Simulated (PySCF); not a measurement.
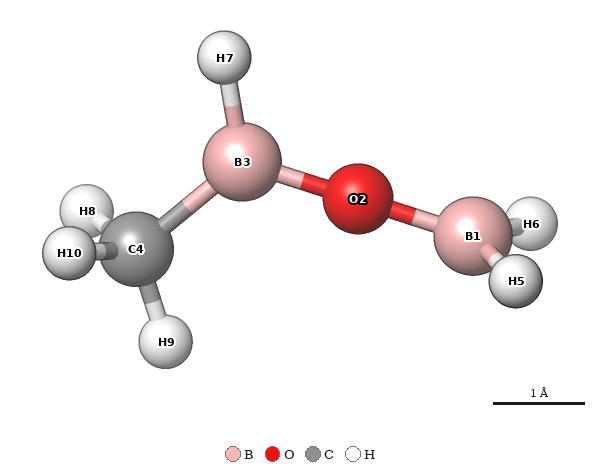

Fig. 1: The structure as given in the input (ball-and-stick view, seen at a tilt; atoms are numbered from 1 in the order of the input).

**Two runs on CH6B2O**

System: CH6B2O.
Method of the first run: GIAO PBE0/6-31G NMR shielding, non-relativistic, gas phase (PySCF 2.14.0).

The geometry comes from this level: PBE0-D3(BJ)/def2-SVP. Text and figures count atoms from 1; the logs count them from 0 in places.

Input file, the first run:
```
{"job": {"kind": "nmr", "xc": "PBE0", "basis": "6-31G", "pop": true}, "charge": 0, "multiplicity": 1}
B      2.231594    -0.387610     0.237608
O      1.056999     0.134421    -0.108633
B     -0.130028     0.651699    -0.462469
C     -1.452259    -0.174274    -0.328057
H      2.614438    -0.251345     1.378302
H      2.874815    -0.982529    -0.598334
H     -0.120371     1.787523    -0.890443
H     -1.922209    -0.280524    -1.321134
H     -1.313819    -1.173830     0.108237
H     -2.180576     0.387229     0.281577
```

The first line tells a small driver script what to run in PySCF; the rest is the geometry in Å.

Command:
```bash
OMP_NUM_THREADS=1 python <driver script> task.json out
```

Hardware: 1 CPU thread, shared host.

Output (the first run):
```
coarse grid: 8064 points
cycle   1  E = -166.4087826347  dE =  2.382e-01  |g| = 5.886e-01  |ddm| = 2.669e+00
cycle   2  E = -166.2806498327  dE =  1.281e-01  |g| = 1.001e+00  |ddm| = 1.062e+00
cycle   3  E = -166.4788491682  dE = -1.982e-01  |g| = 1.039e-01  |ddm| = 7.252e-01
cycle   4  E = -166.4811911416  dE = -2.342e-03  |g| = 2.670e-02  |ddm| = 9.815e-02
cycle   5  E = -166.4813757157  dE = -1.846e-04  |g| = 2.846e-03  |ddm| = 2.573e-02
cycle   6  E = -166.4813783718  dE = -2.656e-06  |g| = 8.404e-04  |ddm| = 4.171e-03
final grid: 77064 points
cycle   7  E = -166.4536014267  dE = -5.025e-06  |g| = 7.005e-03  |ddm| = 1.332e-02
cycle   8  E = -166.4535899515  dE =  1.148e-05  |g| = 1.062e-02  |ddm| = 1.221e-02
cycle   9  E = -166.4536125244  dE = -2.257e-05  |g| = 1.173e-03  |ddm| = 7.339e-03
cycle  10  E = -166.4536128600  dE = -3.356e-07  |g| = 1.591e-04  |ddm| = 1.120e-03
cycle  11  E = -166.4536128661  dE = -6.112e-09  |g| = 3.479e-05  |ddm| = 1.443e-04
cycle  12  E = -166.4536128664  dE = -2.802e-10  |g| = 2.419e-06  |ddm| = 4.591e-05
converged SCF energy = -166.4536128664

GIAO shielding tensors (ppm)
atom      isotropic    diamagn.    paramagn.     s11        s22        s33       span
  0 B       75.533     194.926    -119.393     30.381     77.142    119.075     88.695
  1 O       15.427     400.462    -385.035   -111.729     47.163    110.847    222.576
  2 B       72.789     192.770    -119.981     19.669     83.927    114.771     95.103
  3 C      188.507     251.335     -62.827    172.815    189.545    203.161     30.346
  4 H       26.180      29.441      -3.261     25.944     26.205     26.392      0.449
  5 H       26.180      29.163      -2.983     25.939     26.218     26.383      0.444
  6 H       26.180      29.081      -2.901     24.480     25.366     28.694      4.214
  7 H       31.510      29.463       2.048     28.629     28.969     36.932      8.303
  8 H       31.905      30.834       1.071     28.416     29.951     37.348      8.932
  9 H       31.473      29.654       1.818     28.562     28.975     36.881      8.319
```

The input of the second run differs as follows (lines with − go, lines with + come):
```diff
-"basis": "6-31G"
+"basis": "STO-3G"
```

Predict how the results change.

The total energy of the second run is 1283.8 kcal/mol higher, which measures the change of settings and not a stability. The HOMO goes from −8.47 to −6.72 eV. The LUMO goes from −0.21 to 2.75 eV. The dipole moment goes from 0.83 to 0.68 D. Of all shieldings, the largest change is that of O2, by +138.0 ppm. The number of SCF iterations is the same. The basis functions go from 48 to 26.

Output (the second run):
```
coarse grid: 8064 points
cycle   1  E = -164.3497806832  dE =  2.195e-01  |g| = 4.699e-01  |ddm| = 3.631e+00
cycle   2  E = -164.2097948654  dE =  1.400e-01  |g| = 9.236e-01  |ddm| = 1.456e+00
cycle   3  E = -164.4215740140  dE = -2.118e-01  |g| = 5.420e-02  |ddm| = 8.731e-01
cycle   4  E = -164.4223748683  dE = -8.009e-04  |g| = 1.802e-02  |ddm| = 8.510e-02
cycle   5  E = -164.4224649274  dE = -9.006e-05  |g| = 9.879e-04  |ddm| = 2.094e-02
cycle   6  E = -164.4224652501  dE = -3.226e-07  |g| = 4.028e-04  |ddm| = 2.158e-03
final grid: 77064 points
cycle   7  E = -164.4077497270  dE = -1.307e-06  |g| = 7.620e-03  |ddm| = 1.695e-02
cycle   8  E = -164.4077320167  dE =  1.771e-05  |g| = 1.120e-02  |ddm| = 2.028e-02
cycle   9  E = -164.4077662590  dE = -3.424e-05  |g| = 5.207e-04  |ddm| = 1.200e-02
cycle  10  E = -164.4077663491  dE = -9.008e-08  |g| = 8.626e-05  |ddm| = 7.817e-04
cycle  11  E = -164.4077663512  dE = -2.032e-09  |g| = 2.154e-05  |ddm| = 1.064e-04
cycle  12  E = -164.4077663513  dE = -1.259e-10  |g| = 1.279e-06  |ddm| = 2.579e-05
converged SCF energy = -164.4077663513

GIAO shielding tensors (ppm)
atom      isotropic    diamagn.    paramagn.     s11        s22        s33       span
  0 B       88.430     199.322    -110.892     54.275     77.580    133.434     79.159
  1 O      153.430     384.870    -231.439    -60.339    241.848    278.782    339.122
  2 B       85.238     199.202    -113.964     41.665     86.360    127.690     86.025
  3 C      224.283     245.337     -21.054    213.317    227.911    231.621     18.304
  4 H       27.498      30.840      -3.342     27.252     27.445     27.798      0.546
  5 H       27.498      30.443      -2.945     27.249     27.455     27.790      0.541
  6 H       27.393      30.911      -3.518     25.739     26.544     29.895      4.156
  7 H       31.716      29.427       2.289     27.816     28.536     38.795     10.979
  8 H       31.907      31.128       0.779     27.393     29.599     38.730     11.338
  9 H       31.666      29.741       1.925     27.730     28.564     38.704     10.974
```

The two runs side by side:

```tsv
quantity	the first run	the second run
outcome	converged	converged
total energy (hartree)	−166.453613	−164.407766
HOMO (eV)	−8.47	−6.72
LUMO (eV)	−0.21	2.75
dipole moment (D)	0.83	0.68
shielding of B1 (ppm)	75.5	88.4
shielding of O2 (ppm)	15.4	153.4
shielding of B3 (ppm)	72.8	85.2
shielding of C4 (ppm)	188.5	224.3
shielding of H5 (ppm)	26.2	27.5
shielding of H6 (ppm)	26.2	27.5
shielding of H7 (ppm)	26.2	27.4
SCF iterations	12	12
basis functions	48	26
wall time (shared host)	3.1 s	1.7 s
```

Hardware used for the timed runs behind this: one thread of Arm Neoverse V1. The machines were shared with other jobs.
